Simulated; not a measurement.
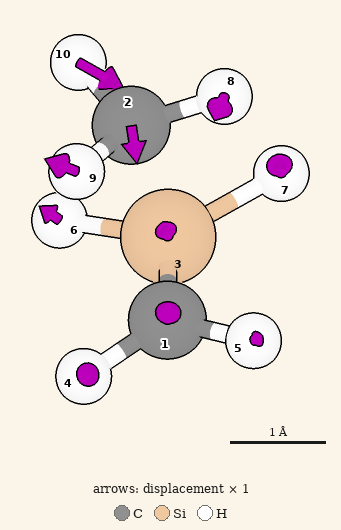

This is a relaxation of C₂H₇Si (charge +1). The starting structure is drawn; purple arrows show the displacements, at their true length. The two geometries are superimposed by the best rigid fit.

The picture is a ball-and-stick view, seen from a free direction.

It is one of the separated reactants of a reaction.

Computed with RKS PBE-D4/def2-SVP. Settings: force threshold 0.03 eV/Å; at most 250 steps.

### Describe the change and its energy.

The largest move after the best rigid fit is that of H10, 0.60 Å. By element the largest moves are H 0.60 Å, C 0.42 Å, Si 0.29 Å. Near-neighbour distances that change, for instance: C1–C2 2.250 → 1.560 Å, Si3–H10 2.422 → 1.931 Å, C1–Si3 1.358 → 1.827 Å, C2–H10 1.060 → 1.168 Å. New bonds form, among them: C1–C2 (2.25 → 1.56 Å). Bond angles that change, for instance: H8–C2–H10 117.0° → 100.8°, H9–C2–H10 114.2° → 100.5°, H4–C1–H5 117.2° → 111.8°. The energy falls by 148.7 kcal/mol in 10 geometry steps. The largest force component goes from 26 to 0.024 eV/Å.

The run behind this (10 atoms in its input) took 7.5 s on 2 threads of Intel Xeon 6975P-C. Launch command: `dft run in.yaml --threads 2 --pin off --events-out ev --progress --plain --max-ram 4352MiB`. The host was shared, and the program was a development build.
